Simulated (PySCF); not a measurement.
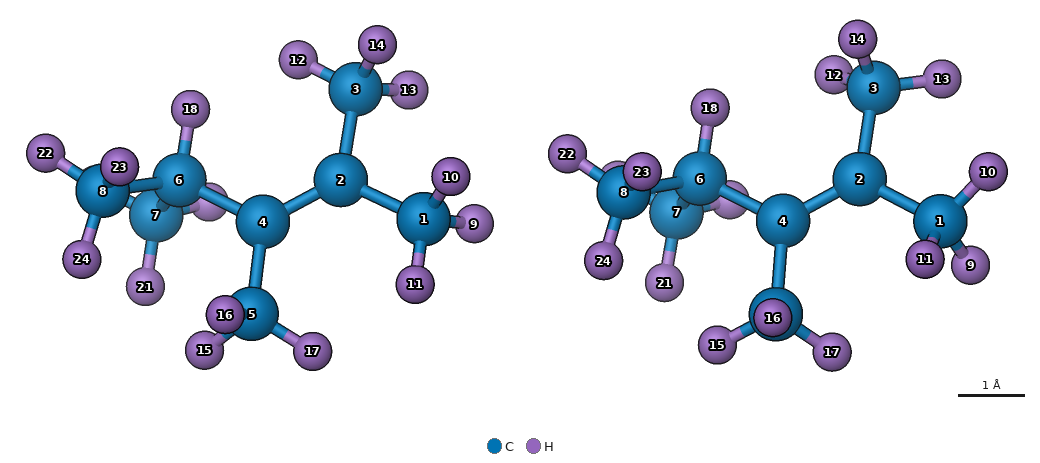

Two geometries of C₈H₁₆, drawn at one scale. One is the start of a relaxation, the other its converged end. The picture is a ball-and-stick view, seen at a tilt.

Theory: PBE0-D3(BJ)/def2-SVP geometry optimisation, gas phase in PySCF 2.14.0, density-fitted response routines. 

Question: Which of the two is the end point?

Answer: The left one is the relaxed one. The start comes from GFN2-xTB. An H atom moves most after the best rigid fit: 0.74 Å. By element the largest moves are H 0.74 Å, C 0.09 Å. Among the contacts that change: C–C 1.334 → 1.352 Å, C–H 1.087 → 1.096 Å, C–C 1.513 → 1.520 Å. Among the angles between lasting bonds that change: C–C–H 111.4° → 114.2°, C–C–C 114.5° → 111.8°, C–C–H 110.7° → 113.2°. Among other motions, groups turn about C–C by about 35°, C–C by about 30°. The energy falls by 0.115 eV in 17 geometry steps. The largest force component goes from 0.78 to 0.013 eV/Å.

Time and hardware: the PBE0-D3(BJ)/def2-SVP geometry optimisation behind this (24 atoms in its input) took 4.4 min of wall time on one thread (processor not recorded).
